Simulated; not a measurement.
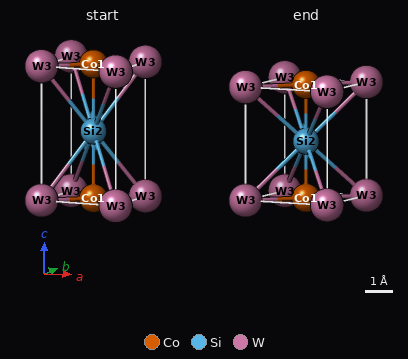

The structure of solid CoSiW (a generated structure, set up in Cmmm) (coarse preliminary run) before (left) and after (right) a relaxation, at one scale.

Style: ball-and-stick. Shown: the cell of the calculation, slightly off an axis.

Method: DFT PBE, scalar-relativistic, plane waves, PAW. (plane-wave cutoff 420 eV; k-point mesh 6 × 6 × 4; occupations gaussian; smearing width 0.1 eV; collinear spin; cell and atoms relaxed; force threshold 0.04 eV/Å; at most 70 steps)

### What changed between the two?

No atom moves by more than 0.005 Å relative to the cell. The volume changes by −6.6 %, with a = b 3.240 → 3.372 Å (+4.1 %), c 5.035 → 4.252 Å (−15.6 %), γ 101.6° → 90.0°. Among the contacts that change: Co1–Si2 2.518 → 2.126 Å, Si2–W3 3.555 → 3.195 Å, Co1–W3 2.048 → 2.384 Å, W3–W3 3.240 → 3.372 Å. Among the angles between lasting bonds that change: W3–Si2–W3 78.2° → 96.5°, W3–Si2–W3 101.8° → 83.5°, Co1–Si2–W3 140.9° → 131.7°. The space group (tolerance 0.01 Å) goes from Cmmm (No. 65) to P4/mmm (No. 123). After 6 accepted moves (8 points after the start) the energy has fallen by 732 meV per atom. All forces vanish by symmetry, so only the cell relaxes. The pressure goes from 10.34 to 0.03 GPa. At 2 points the geometry stayed and the basis and grid were re-selected for the new cell (energy shift of 7.5 meV per atom at most each time). The program noted that the starting moments weren't kept. The run may lie on a higher electronic state than the lowest, so the end point isn't shown to be the ground-state structure. Cost: 89 s on 1 thread of Intel(R) Xeon(R) Platinum 8259CL CPU @ 2.50GHz (Skylake/Cascade Lake) (shared host), peak memory 0.47 GiB.
